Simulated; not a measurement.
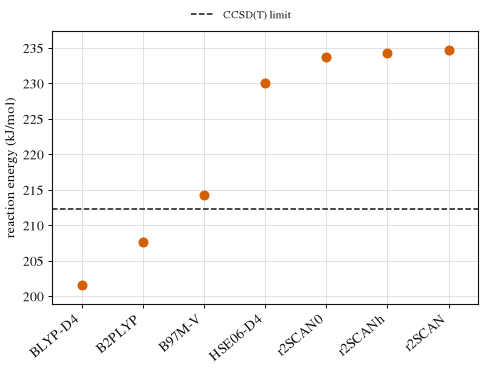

Electronic reaction energy of BSiH₅O (OB[SiH3]) → BH₃O (BO) + SiH₂ ([SiH2]) [singlet] (SMILES in brackets) at several levels (functionals in def2-TZVPP unless a basis is named), isolated molecules at PBE0-D4 triple-zeta geometries, minima by their frequencies, no zero-point or thermal terms. The line is frozen-core CCSD(T) at the basis limit (MP2 extrapolated from triple and quadruple zeta, plus CCSD(T) less MP2 in a smaller set). B2PLYP holds a correlation term that converges slowly with the basis, so part of the distance to the limit is basis error. No dispersion term is added to B2PLYP, r2SCAN0, r2SCANh and r2SCAN. The limit lies 5.6 kJ/mol from CCSD(T)/def2-TZVPP, so the line itself is uncertain by a part of that.

> What range do the values span, the line included?

From 201.6 kJ/mol (BLYP-D4) to 234.7 kJ/mol (r2SCAN).

> What do zero-point energy and temperature add?

Zero-point change −12.5 kJ/mol; at 298.15 K and 1 bar the CCSD(T) limit plus thermal terms gives an enthalpy of reaction of 204.2 and a free energy of 161.9 kJ/mol (harmonic PBE0-D4 modes, ideal gas).
